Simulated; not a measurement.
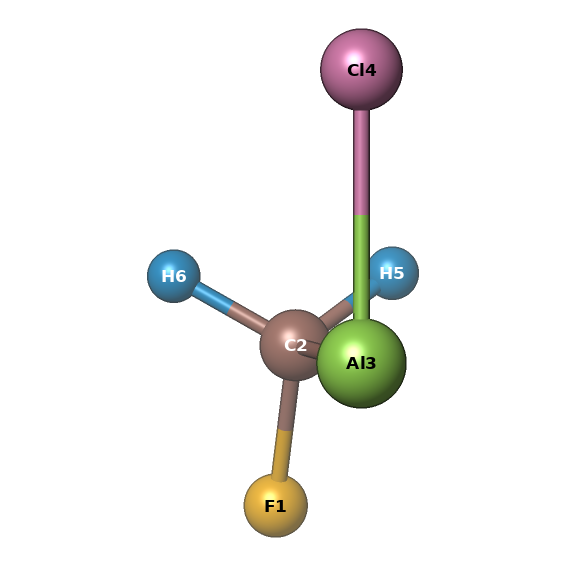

C2 lies behind Al3. The molecule seen a little off the Al3–C2 bond, Al3 in front. Distant atoms are faded towards the background colour. Charge −1, singlet. Computed geometry: PBE0-D4/def2-TZVPD optimisation. No frequency run is at hand to confirm it as a minimum.

> What is the torsion angle Cl4–Al3–C2–F1? The sign is positive where the front bond must turn clockwise to cover the back bond.

180°, antiperiplanar (anti).

Time and hardware: the PBE0-D4/def2-TZVPD run behind this (6 atoms in its input) needed 31 s (wall time) on 2 threads of Intel Xeon Platinum 8375C. The host was shared, and the program was a development build.
